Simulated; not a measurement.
# Si(111) with OH on 75 % of the top atoms and H on the rest: bands and core levels

What would XPS and angle-resolved spectra of Si(111) with OH on 75 % of the top atoms and H on the rest look like?

Main program and level: unnamed code; DFT, PBE, plane-wave PAW, scalar-relativistic; PAW set soft_1.

### Step 1. The starting structure

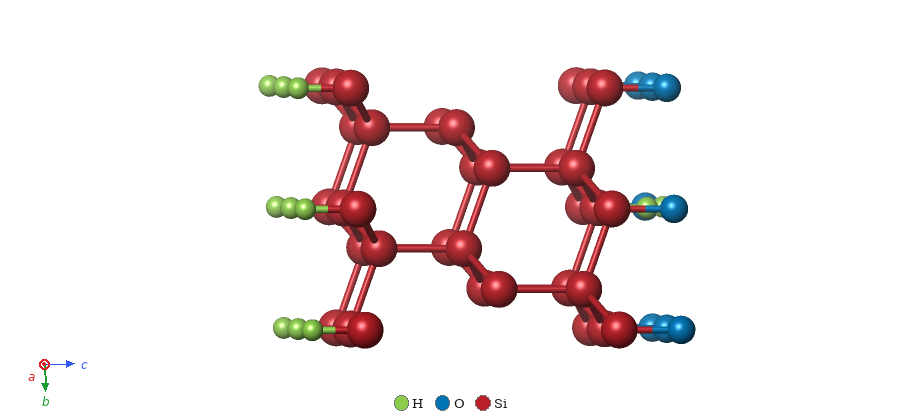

Start, viewed from the side, with the c axis across the page; hydrogen green, oxygen blue, silicon red. Some periodic images of atoms are drawn too.

The cell holds 35 atoms: 8 H, 3 O and 24 Si. Its edges and angles: a = 7.679 Å, b = 7.679 Å, c = 24.634 Å, α = 90.0°, β = 90.0°, γ = 60.0°. It derives from Si. How the cell was made: terminated face; group: OH; share of top atoms: 0.75; rest: H; oxygen in back bonds: 0; lower face: H. Regions: ad, 7 atoms (3 O and 4 H); L1, 4 atoms (4 Si); L2, 4 atoms (4 Si); L3, 4 atoms (4 Si); mid, 4 atoms (4 Si); rest, 12 atoms (8 Si and 4 H). Vacuum lies along c.

### Step 2. Relaxation

The cut or typed positions aren't at rest, and spectra shift with geometry, so the relaxation comes first. 12 atoms are held to stand for the bulk. A dipole correction cancels the field between unlike faces.

input.yaml

```yaml
crystal:
  lattice:
    - [7.6791796437, 0.0, 0.0]
    - [3.8395898218, 6.6503646517, 0.0]
    - [0.0, 0.0, 24.6337769138]
  atoms:
    - { symbol: H, position: [0.114595574, 0.0, 0.715837323] }
    - { symbol: H, position: [0.614595574, 0.0, 0.715837323] }
    - { symbol: H, position: [0.114595574, 0.5, 0.715837323] }
    - { symbol: O, position: [0.0, 0.0, 0.699599455] }
    - { symbol: O, position: [0.5, 0.0, 0.699599455] }
    - { symbol: O, position: [0.0, 0.5, 0.699599455] }
    - { symbol: H, position: [0.5, 0.5, 0.685391322] }
    - { symbol: Si, position: [0.0, 0.0, 0.629776626] }
    - { symbol: Si, position: [0.5, 0.0, 0.629776626] }
    - { symbol: Si, position: [0.0, 0.5, 0.629776626] }
    - { symbol: Si, position: [0.5, 0.5, 0.629776626] }
    - { symbol: Si, position: [0.833333333, 0.333333333, 0.597960434] }
    - { symbol: Si, position: [0.333333333, 0.333333333, 0.597960434] }
    - { symbol: Si, position: [0.833333333, 0.833333333, 0.597960434] }
    - { symbol: Si, position: [0.333333333, 0.833333333, 0.597960434] }
    - { symbol: Si, position: [0.833333333, 0.333333333, 0.502511856] }
    - { symbol: Si, position: [0.333333333, 0.333333333, 0.502511856] }
    - { symbol: Si, position: [0.833333333, 0.833333333, 0.502511856] }
    - { symbol: Si, position: [0.333333333, 0.833333333, 0.502511856] }
    - { symbol: Si, position: [0.166666667, 0.166666667, 0.470695663] }
    - { symbol: Si, position: [0.666666667, 0.166666667, 0.470695663] }
    - { symbol: Si, position: [0.166666667, 0.666666667, 0.470695663] }
    - { symbol: Si, position: [0.666666667, 0.666666667, 0.470695663] }
    - { symbol: Si, position: [0.166666667, 0.166666667, 0.375247085] }
    - { symbol: Si, position: [0.666666667, 0.166666667, 0.375247085] }
    - { symbol: Si, position: [0.166666667, 0.666666667, 0.375247085] }
    - { symbol: Si, position: [0.666666667, 0.666666667, 0.375247085] }
    - { symbol: Si, position: [0.0, 0.0, 0.343430893] }
    - { symbol: Si, position: [0.5, 0.0, 0.343430893] }
    - { symbol: Si, position: [0.0, 0.5, 0.343430893] }
    - { symbol: Si, position: [0.5, 0.5, 0.343430893] }
    - { symbol: H, position: [0.0, 0.0, 0.284162677] }
    - { symbol: H, position: [0.5, 0.0, 0.284162677] }
    - { symbol: H, position: [0.0, 0.5, 0.284162677] }
    - { symbol: H, position: [0.5, 0.5, 0.284162677] }
kpoints:
  mp_grid: { grid: [3, 3, 1] }
scf:
  occupations: { method: fermi_dirac, width: 0.02 }
  n_extra_bands: 25
hamiltonian:
  xc: pbe
  pseudopotentials: { kind: paw, paw: { folder: soft_1 } }
output:
  forces: true
  write_potential: true
  volumetric_format: []
efield:
  axis: 3
  dipole_correction: true
relax:
  f_tol: 0.03
  max_steps: 70
  constraints: [{ sites: [23, 24, 25, 26, 27, 28, 29, 30, 31, 32, 33, 34] }]
```

Launch:

```sh
dft run input.yaml --threads 4 --pin off --max-ram 11264MiB --backend cpu --events-out ev --progress --plain --runs-dir out
```

Numbers of over 12 decimals in the logs are rounded to 6 here.

Log:

```text
scf.n_extra_bands = 25 over 61 filled bands (N_el = 122.0): the run solves 86 bands
Engine: dft, x86_64-unknown-linux-gnu
Pseudopotentials: kind: paw
Pseudopotential: H, paw, valence charge 1, recommended cutoff 420 eV (normal), soft_1/H.paw
Pseudopotential: O, paw, valence charge 6, recommended cutoff 420 eV (normal), soft_1/O.paw
Pseudopotential: Si, paw, valence charge 4, recommended cutoff 420 eV (normal), soft_1/Si.paw
Functional definition: PBE
  parameter kappa = 0.804
  parameter beta = 0.066725
  exchange = pbe_x(kappa = kappa, mu = beta*pi^2/3)
  correlation = pbe_c(beta = beta)
Crystal: 35 atoms, lattice volume = 1258.031 Å³
Basis set: ecut = 420 eV, 24545 PW (Γ), exchange–correlation on 108×108×360 points (8 copies of the dense FFT grid, shifted against one another)
Bands: 86, of which v1, the nominal top of the filled ones, is band 61 counted from 1 (60 counted from 0)
Symmetry: 1 space group operations
Space group: P1 (ITA 1), of the structure as read, at distance tolerance 1.1e-4 Å
k-points: 5 of 9 (time reversal used)
Non-local potential: H, projectors of the file, l = 0: 2, l = 1: 1
Non-local potential: O, projectors of the file, l = 0: 2, l = 1: 2, l = 2: 1
Non-local potential: Si, projectors of the file, l = 0: 2, l = 1: 2, l = 2: 1
PAW form: soft (Blöchl's): semilocal exchange-correlation on the pseudo side does not see the compensation charge
PAW one-centre angular grid: H, 110 points (default); XC on 64 Gauss nodes
PAW one-centre angular grid: O, 110 points (default); XC on 64 Gauss nodes
PAW one-centre angular grid: Si, 110 points (default); XC on 64 Gauss nodes
Initial density: superposition of atomic densities (neutral atoms: chi_scale 0, normalization atom)
Initial wavefunctions: pseudopotential atomic-orbital guess
Functional: x = pbe(κ = 0.804, μ = 0.219515), c = pbe(β = 0.066725)
SCF iter   1: F=—  HF=-17097.837770 eV  |F-HF|=—  |Δ(HF+E_count)|=         —  Δρ=5.13e-2  dr2=3.14e1  ethr=3.10e-3  p=0.000 e·Å  D=2.28e-7 V/Å  ΔV_dip=-0.00 eV  dr2_dipole=7.26e-2  V_vac-E_F(+/−)=6.29/6.29 eV  ⟨swp⟩=9.8  Hψ=2714  notcnv=0  defer=30
efield: sawtooth ramp at fractional position 0.9500 (placed from the atoms, in the widest stretch of the axis that holds none; the zero of the levels goes with the place), width 0.1000; the density the first Hamiltonian is built on has a dipole p = 0.000 e·Å; the dipole correction subtracts the counter field D = 2.28e-7 V/Å, which shifts the + side's vacuum level by -0.00 eV against the − side's; the planar-averaged density in the ramp window peaks in size at 1.4e-6 e/Å³
preconditioner: auto → Resta (q_TF=auto, 1.849 Å⁻¹)  ε∞=2.7  [insulator: Δε(μ)=1.337 eV  Ē_g=8.551 eV  σ=0.020 eV  W_gap=1.00  n_scr=134 (ndim 8)  ℏωp=11.3 eV  f_vac=0.476  D(μ)=0.00/eV (n_scr^D=0)  ε∞_Penn≈2.7  vacuum switching on, ρ_ref=5.3e-3 e/Å³]
SCF iter   2: F=—  HF=-17090.637384 eV  |F-HF|=—  |Δ(HF+E_count)|=    7.20e0  Δρ=2.58e-2  dr2=6.81e0  ethr=3.10e-3  p=-0.184 e·Å  D=-2.65e-2 V/Å  ΔV_dip=0.65 eV  dr2_dipole=1.87e-1  V_vac-E_F(+/−)=6.07/5.42 eV  ⟨swp⟩=4.0  Hψ=1161  notcnv=0  defer=91
SCF iter   3: F=—  HF=-17089.481177 eV  |F-HF|=—  |Δ(HF+E_count)|=    1.16e0  Δρ=1.11e-2  dr2=2.06e0  ethr=3.10e-3  p=0.131 e·Å  D=1.89e-2 V/Å  ΔV_dip=-0.47 eV  dr2_dipole=2.19e-1  V_vac-E_F(+/−)=4.65/5.12 eV  ⟨swp⟩=3.0  Hψ=874  notcnv=0  defer=85
SCF iter   4: F=—  HF=-17089.167556 eV  |F-HF|=—  |Δ(HF+E_count)|=   3.14e-1  Δρ=2.32e-3  dr2=6.42e-1  ethr=1.69e-3  p=-0.262 e·Å  D=-3.77e-2 V/Å  ΔV_dip=0.93 eV  dr2_dipole=3.00e-1  V_vac-E_F(+/−)=4.81/3.88 eV  ⟨swp⟩=3.8  Hψ=908  notcnv=0  defer=86
SCF iter   5: F=—  HF=-17089.078814 eV  |F-HF|=—  |Δ(HF+E_count)|=   8.87e-2  Δρ=1.35e-3  dr2=2.41e-2  ethr=5.26e-4  p=-0.037 e·Å  D=-5.29e-3 V/Å  ΔV_dip=0.13 eV  dr2_dipole=8.08e-4  V_vac-E_F(+/−)=4.38/4.25 eV  ⟨swp⟩=4.2  Hψ=648  notcnv=0  defer=84
SCF iter   6: F=—  HF=-17089.088692 eV  |F-HF|=—  |Δ(HF+E_count)|=   9.88e-3  Δρ=5.25e-4  dr2=5.17e-3  ethr=1.98e-5  p=-0.051 e·Å  D=-7.31e-3 V/Å  ΔV_dip=0.18 eV  dr2_dipole=1.47e-5  V_vac-E_F(+/−)=4.30/4.12 eV  ⟨swp⟩=4.0  Hψ=709  notcnv=0  defer=80
SCF iter   7: F=—  HF=-17089.090767 eV  |F-HF|=—  |Δ(HF+E_count)|=   2.07e-3  Δρ=1.58e-4  dr2=5.17e-4  ethr=4.24e-6  p=-0.045 e·Å  D=-6.50e-3 V/Å  ΔV_dip=0.16 eV  dr2_dipole=6.26e-5  V_vac-E_F(+/−)=4.27/4.11 eV  ⟨swp⟩=2.4  Hψ=722  notcnv=0  defer=80
SCF iter   8: F=—  HF=-17089.090873 eV  |F-HF|=—  |Δ(HF+E_count)|=   1.07e-4  Δρ=4.57e-5  dr2=3.87e-5  ethr=4.24e-7  p=-0.049 e·Å  D=-7.03e-3 V/Å  ΔV_dip=0.17 eV  dr2_dipole=8.46e-7  V_vac-E_F(+/−)=4.27/4.09 eV  ⟨swp⟩=2.0  Hψ=618  notcnv=0  defer=80
SCF iter   9: F=-17089.090890 eV  HF=-17089.090890 eV  |F-HF|=2.31e-7  |Δ(HF+E_count)|=   1.71e-5  Δρ=1.51e-5  dr2=3.18e-6  ethr=1.84e-8  p=-0.049 e·Å  D=-6.98e-3 V/Å  ΔV_dip=0.17 eV  dr2_dipole=1.59e-7  V_vac-E_F(+/−)=4.26/4.09 eV  ⟨swp⟩=14.0  Hψ=4280  notcnv=0
SCF 1 converged in 9 iterations: F = -17089.090890 eV  dr2 = 3.18e-6
  greatest PAW one-centre occupation: 0.864 electrons in one spin orbital (limit 2), on the O atom at site 5 (counted from 0), in its partial waves of l = 0
relax step   1: F+E_penalty+E_count = -17089.09089007 eV  Δ(F+E_penalty+E_count) = +0.000e0 eV  max|allowed force component| = 2.885e0 eV/Å  Δτ_max = 0.0000 Å  (9 SCF iters, dr2 threshold 2.25e-5 eV, accepted)
Initial density: handed on by an earlier stage of this run
Initial wavefunctions: those handed on with the density
iter 1 solved again at ethr=3.70e-4 eV; its pass at ethr=3.10e-3 eV (dr2=4.51e-1 eV) is discarded
SCF iter   1: F=—  HF=-17089.363403 eV  |F-HF|=—  |Δ(HF+E_count)|=         —  Δρ=8.46e-3  dr2=4.55e-1  ethr=3.70e-4  p=-0.049 e·Å  D=-6.98e-3 V/Å  ΔV_dip=0.17 eV  dr2_dipole=2.05e-3  V_vac-E_F(+/−)=4.25/4.08 eV  ⟨swp⟩=2.0  Hψ=1965  notcnv=0  defer=80
efield: sawtooth ramp at fractional position 0.9500 (handed on by an earlier solve), width 0.1000; the density the first Hamiltonian is built on has a dipole p = -0.049 e·Å; the dipole correction subtracts the counter field D = -6.98e-3 V/Å, which shifts the + side's vacuum level by +0.17 eV against the − side's; the planar-averaged density in the ramp window peaks in size at 2.6e-6 e/Å³
preconditioner: auto → Resta (q_TF=auto, 1.849 Å⁻¹)  ε∞=3.0  [insulator: Δε(μ)=0.984 eV  Ē_g=8.017 eV  σ=0.020 eV  W_gap=1.00  n_scr=134 (ndim 8)  ℏωp=11.3 eV  f_vac=0.503  D(μ)=0.00/eV (n_scr^D=0)  ε∞_Penn≈3.0  vacuum switching on, ρ_ref=4.7e-3 e/Å³]
[...]
SCF iter   7: F=-17089.397631 eV  HF=-17089.397631 eV  |F-HF|=3.17e-8  |Δ(HF+E_count)|=   2.26e-8  Δρ=1.22e-6  dr2=1.52e-8  ethr=8.20e-11  p=0.035 e·Å  D=4.99e-3 V/Å  ΔV_dip=-0.12 eV  dr2_dipole=1.02e-10  V_vac-E_F(+/−)=3.94/4.06 eV  ⟨swp⟩=11.0  Hψ=3149  notcnv=0
SCF 12 converged in 7 iterations: F = -17089.397631 eV  dr2 = 1.52e-8
  greatest PAW one-centre occupation: 0.864 electrons in one spin orbital (limit 2), on the O atom at site 4 (counted from 0), in its partial waves of l = 0
relax step  12: F+E_penalty+E_count = -17089.39763056 eV  Δ(F+E_penalty+E_count) = -9.490e-5 eV  max|allowed force component| = 1.626e-2 eV/Å  Δτ_max = 0.0334 Å  (7 SCF iters, accepted)
NSCF: frozen V_eff on 5 k-points
the band table was solved once a step of the walk had ended and its energy, with any forces and stress, was formed, with the checks that follow a solve (3036 applications of the Hamiltonian). They found nothing against the state; the energy, forces and stress were not computed again (output.eigenvalues in the input reference)
WARN: The output density's exchange-correlation potential varies sharply where the density is thin. Do not read a vacuum level from v_tot or v_xc, or from such a field of the output density. On a cell that repeats whose density bears no net charge and no dipole along the vacuum's axis use v_es (v_loc + v_h of the components); under efield.dipole_correction with no amplitude use v_es + v_field, which holds any externa [...]
SCF converged after 7 iterations
Free energy (F): -17089.397631 eV
Harris-Foulkes:  -17089.397631 eV  (|F-HF|=3.17e-8)
Internal energy: -17089.397631 eV  (E = F + TS)
E sigma→0 (E₀):  -17089.397631 eV
Fermi energy:    0.391448 eV
Dipole field:    D = 0.004985 V/Å  (p = 0.034655 e·Å, saw-weighted, corrected)
Work function:   Φ+ = 3.9410 eV   Φ− = 4.0638 eV
Levels:          The Fermi level and band energies are counted from a zero that moves with the ramp; work functions are not
--- Per-component energies (eV) ---
  E_band       = -727.592497
  E_kinetic    = 1592.007511
  E_local      = -33918.743667  (includes V_loc(G=0)·N_el)
  E_nonlocal   = 709.588433
  E_hartree    = 16286.439432
  E_xc         = -1636.894432
  E_vxc        = -1506.006954  (∫ρ·V_xc dr)
  E_paw        = -12773.069993  (= ΣΔE_a)
  E_vpaw       = -177.021821  (= ΣTr[D̂ρ^β])
  E_aug_tail   = -0.004764  (compensation charges beyond the density's cutoff)
  E_efield     = 0.000086  (sawtooth field / dipole correction)
  E_vefield    = -0.289475  (∫n·V_field dr)
  E_ewald      = 12651.279764
  E_smearing   = -0.000000  (= −TS)
  E_closure    = 0.000000  (closes the sum)
  Σ components = -17089.397631   (vs F -17089.397631, Δ=0.00e0)
--- Forces (eV/Å), atoms counted from 1 ---
  atom   1  H      0.00158248    -0.00052911     0.00092921
  atom   2  H      0.00600926     0.00136838     0.00525501
  atom   3  H     -0.01102687    -0.00834447    -0.01196576
  atom   4  O      0.00020189     0.00317955     0.00080820
  atom   5  O     -0.00670867    -0.00293355     0.00603968
  atom   6  O      0.00983687     0.00588250     0.01626191
  atom   7  H     -0.00118061    -0.00029685     0.00154597
  atom   8  Si    -0.00244912    -0.00640174    -0.00030339
  atom   9  Si     0.00044895     0.00272685    -0.01283964
  atom  10  Si     0.00182022     0.00752865    -0.00525039
  atom  11  Si     0.00142570    -0.00077961    -0.00024295
  atom  12  Si     0.00083814     0.00060554     0.00565812
  atom  13  Si    -0.00127008    -0.00287735    -0.00098481
  atom  14  Si    -0.00039941    -0.00131931     0.00096186
  atom  15  Si     0.00078885     0.00301934    -0.00660072
  atom  16  Si     0.00081333    -0.00145150    -0.00188319
  atom  17  Si    -0.00059278     0.00068883     0.00156695
  atom  18  Si    -0.00197377     0.00184580    -0.00363836
  atom  19  Si     0.00151363    -0.00007839     0.00496121
  atom  20  Si     0.00069837     0.00019903    -0.00107658
  atom  21  Si    -0.00056728    -0.00108543     0.00030303
  atom  22  Si    -0.00036810    -0.00037067     0.00024755
  atom  23  Si     0.00013959     0.00117598    -0.00011070
  atom  24  Si    -0.01206050    -0.01137387    -0.06957418
  atom  25  Si     0.01441467     0.01418095    -0.08956971
  atom  26  Si     0.02981971     0.00699034    -0.08379636
  atom  27  Si    -0.03252648    -0.01215204    -0.06502165
  atom  28  Si    -0.00313221    -0.00140551     0.84183917
  atom  29  Si     0.00229587     0.00098450     0.85947964
  atom  30  Si     0.00135605     0.00011130     0.86670845
  atom  31  Si    -0.00028641     0.00109791     0.82754064
  atom  32  H     -0.00006156    -0.00013041    -0.77285230
  atom  33  H      0.00092565    -0.00079558    -0.77059894
  atom  34  H      0.00004556     0.00205254    -0.76982443
  atom  35  H     -0.00032666    -0.00136561    -0.77397822
  max |Σ_I F_I| component: 5.30e-5 eV/Å
--- Band table (eV; the first three rows and the last of 5) ---
  k-point 0: bands = [... 57 lower, -0.5942, -0.5440, -0.1592, -0.0989, 0.8980, 0.9019, 0.9106, 1.3593, ... 21 higher]
  k-point 1: bands = [... 57 lower, -1.4815, -1.1578, -1.0614, -0.5398, 1.0335, 1.6228, 1.6930, 1.7849, ... 21 higher]
  k-point 2: bands = [... 57 lower, -1.4913, -1.1509, -1.0581, -0.5358, 1.0328, 1.6202, 1.7036, 1.7879, ... 21 higher]
  k-point 4: bands = [... 57 lower, -1.7905, -1.4703, -1.4345, -1.3260, 1.9628, 2.0088, 2.1517, 2.4635, ... 21 higher]
--- Relaxed structure (12 steps of the walk, 11 accepted, 0 SCFs on fresh bases) ---
  F+E_penalty+E_count = -17089.39763056 eV   max|allowed force component| = 1.626e-2 eV/Å
  atoms:
    - { symbol: H, position: [0.035912, 0.048921, 0.720282] }
    - { symbol: H, position: [0.601724, 0.012101, 0.717007] }
    - { symbol: H, position: [0.028230, 0.581597, 0.717979] }
    - { symbol: O, position: [-0.021711, -0.017609, 0.699466] }
    - { symbol: O, position: [0.498666, -0.00706874, 0.699806] }
    - { symbol: O, position: [-0.00858944, 0.492766, 0.699553] }
    - { symbol: H, position: [0.498304, 0.496964, 0.691935] }
    - { symbol: Si, position: [-0.00448577, -0.0037943, 0.631147] }
    - { symbol: Si, position: [0.500283, -0.00146729, 0.631548] }
    - { symbol: Si, position: [-0.000746317, 0.497893, 0.631318] }
    - { symbol: Si, position: [0.498672, 0.498818, 0.630896] }
    - { symbol: Si, position: [0.832642, 0.331076, 0.599989] }
    - { symbol: Si, position: [0.332719, 0.331816, 0.599189] }
    - { symbol: Si, position: [0.831523, 0.829809, 0.598129] }
    - { symbol: Si, position: [0.331267, 0.833356, 0.600513] }
    - { symbol: Si, position: [0.833990, 0.332883, 0.503816] }
    - { symbol: Si, position: [0.333302, 0.333181, 0.503354] }
    - { symbol: Si, position: [0.833545, 0.832933, 0.502508] }
    - { symbol: Si, position: [0.332795, 0.834317, 0.504133] }
    - { symbol: Si, position: [0.166722, 0.166692, 0.471088] }
    - { symbol: Si, position: [0.666641, 0.167143, 0.471002] }
    - { symbol: Si, position: [0.167627, 0.666565, 0.471032] }
    - { symbol: Si, position: [0.665995, 0.666301, 0.471139] }
    - { symbol: Si, position: [0.166666667, 0.166667, 0.375247] }
    - { symbol: Si, position: [0.666667, 0.166667, 0.375247] }
    - { symbol: Si, position: [0.166667, 0.666667, 0.375247] }
    - { symbol: Si, position: [0.666667, 0.666667, 0.375247] }
    - { symbol: Si, position: [0.0, 0.0, 0.343431] }
    - { symbol: Si, position: [0.500000, 0.0, 0.343431] }
    - { symbol: Si, position: [-2.7755575615628914e-17, 0.500000, 0.343431] }
    - { symbol: Si, position: [0.500000, 0.500000, 0.343431] }
    - { symbol: H, position: [0.0, 0.0, 0.284162677] }
    - { symbol: H, position: [0.500000, 0.0, 0.284162677] }
    - { symbol: H, position: [-2.7755575615628914e-17, 0.500000, 0.284162677] }
    - { symbol: H, position: [0.500000, 0.500000, 0.284162677] }
```

Wall time 3.9 min (4 threads of Intel Xeon at 2.70GHz, shared host); peak memory 2.4 GiB; 14 min of CPU time.

Relaxation path:

| step | energy less that of the first step (eV) | largest force component (eV/Å) |
| --- | --- | --- |
| 1 | 0.0000 | 2.8845 |
| 2 | -0.1738 | 1.5995 |
| 3 | -0.2569 | 0.7555 |
| 4 | -0.2983 | 0.1109 |
| 5 | -0.3025 | 0.0618 |
| 6 | -0.3050 | 0.0284 |
| 7 | -0.2993 | 0.5487 |
| 8 | -0.3059 | 0.0526 |
| 9 | -0.3060 | 0.1212 |
| 10 | -0.3064 | 0.0571 |
| 11 | -0.3066 | 0.0055 |
| 12 | -0.3067 | 0.0163 |

Relaxation step 7 was tried and not accepted.

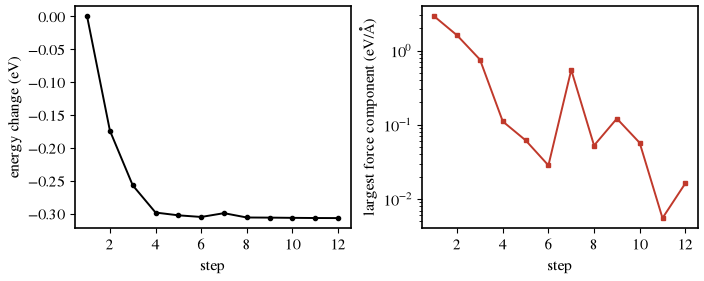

Energy and largest force along the relaxation.

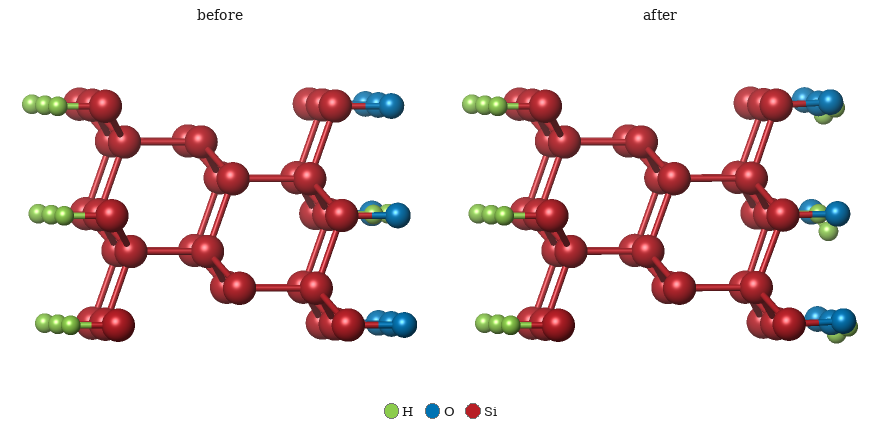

Before and after, at one scale.

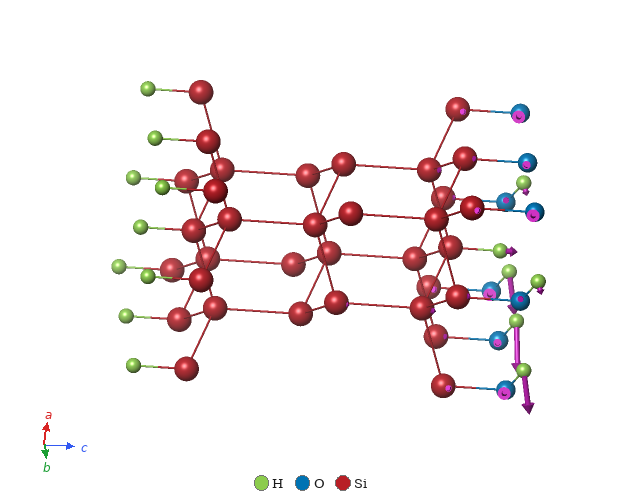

Displacements in the relaxation, exaggerated; the longest in the cell stands for 0.65 Å. Some periodic images of atoms are drawn too.

The atoms that moved most (Å):

| atom | dx | dy | dz | length |
| --- | --- | --- | --- | --- |
| H3 | -0.350 | 0.543 | 0.053 | 0.648 |
| H1 | -0.416 | 0.325 | 0.109 | 0.540 |
| O4 | -0.234 | -0.117 | -0.003 | 0.262 |
| H7 | -0.025 | -0.020 | 0.161 | 0.164 |
| O6 | -0.094 | -0.048 | -0.001 | 0.105 |
| H2 | -0.052 | 0.080 | 0.029 | 0.100 |
| Si15 | -0.016 | 0.000 | 0.063 | 0.065 |
| Si8 | -0.049 | -0.025 | 0.034 | 0.065 |

Numbers from this step:

```yaml
free_energy: -17089.3976 eV
fermi_energy: 0.3914 eV
symmetry_operations: 1
gap_on_the_k_mesh: 0.9969 eV
ionisation_potential_upper_face: 4.431 eV
upper_vacuum_level_less_the_lowest_empty_level_kohn_sham_affinity: 3.434 eV
ionisation_potential_lower_face: 4.554 eV
```

The relaxation ends 8.8 meV an atom lower, with a largest force component of 0.016 eV/Å on the free atoms.

(Continued in part 2 of 4.)

[Logs are printed without paths, hosts, clocks, repeated set-up lines and the standing remarks that a program may print on its own settings, such as how far it seeks lower states.]

[Hosts, paths, dates, database ids (printed as entryN), source tags and the programs' standing remarks are cut or masked in the printed files.]

[Maps of the electrostatic potential energy from the program leave out the sawtooth potential of an applied field or a dipole correction, so their vacuum need not be flat; work functions include it.]
